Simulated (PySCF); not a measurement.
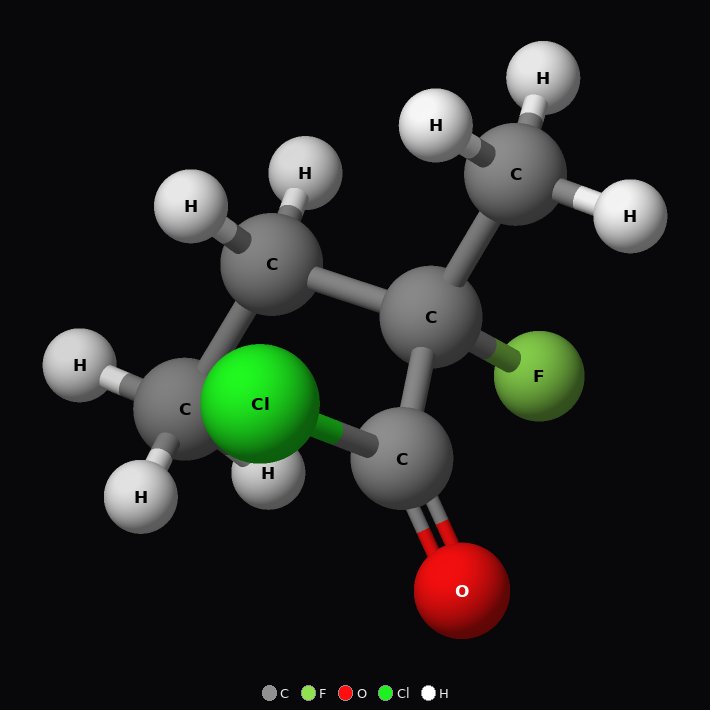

The computed structure is the end point of a GFN2-xTB optimisation. No frequency run is at hand to confirm it as a minimum. Method: CAM-B3LYP/def2-SVPD, gas phase (PySCF 2.14.0). Excitations: vertical, linear response.

Predict the main results.

The species is C5H8ClFO (`CC[C@](C)(F)C(=O)Cl`).
- dipole moment: 3.31 D
- HOMO energy (Kohn–Sham orbital): −10.11 eV
- LUMO energy (Kohn–Sham orbital): −0.18 eV
- HOMO–LUMO gap: 9.93 eV
- mean static polarisability: 76.6 bohr³
- lowest vertical singlet excitation: 5.10 eV
- its oscillator strength: 0.001
- brightest of the 8 lowest singlets: 7.73 eV
- its oscillator strength: 0.05

Run time: the TDDFT CAM-B3LYP/def2-SVPD run behind this (16 atoms in its input) took 2.2 min of wall time on one thread (processor not recorded).
